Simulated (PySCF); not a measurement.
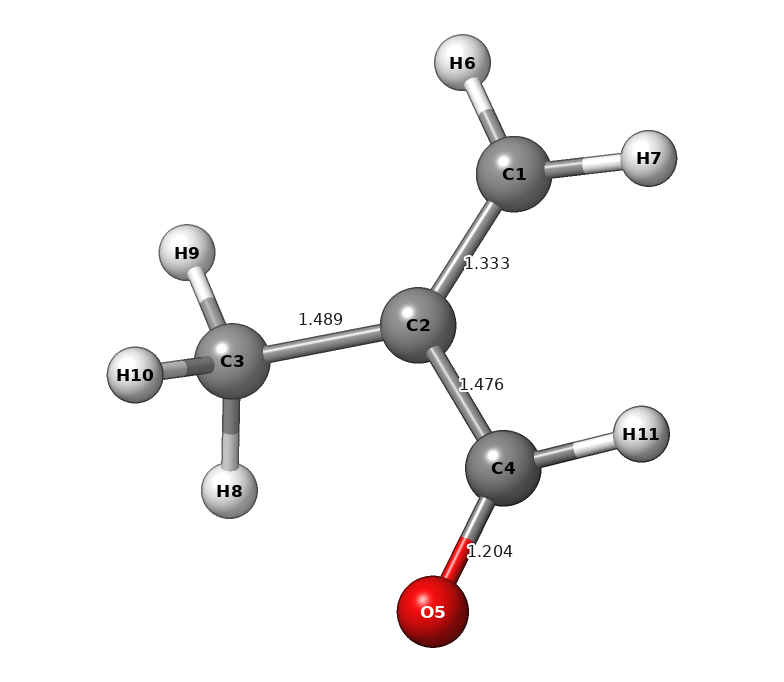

Bond lengths are marked in Å; every bond is drawn as one stick. The computed structure is the end point of a PBE0-D3(BJ)/def2-TZVP optimisation. No frequency run is at hand to confirm it as a minimum.

**Assign a bond order to each marked bond.**

C1–C2 double; C2–C3 single; C2–C4 single; C4–O5 double.

**Write the SMILES.**

C=C(C)C=O

Timing: the PBE0-D3(BJ)/def2-TZVP geometry optimisation behind this (11 atoms in its input) took 1.8 min of wall time on one thread of Arm Neoverse V1, with a peak memory of 0.88 GiB. The host was shared with other jobs.
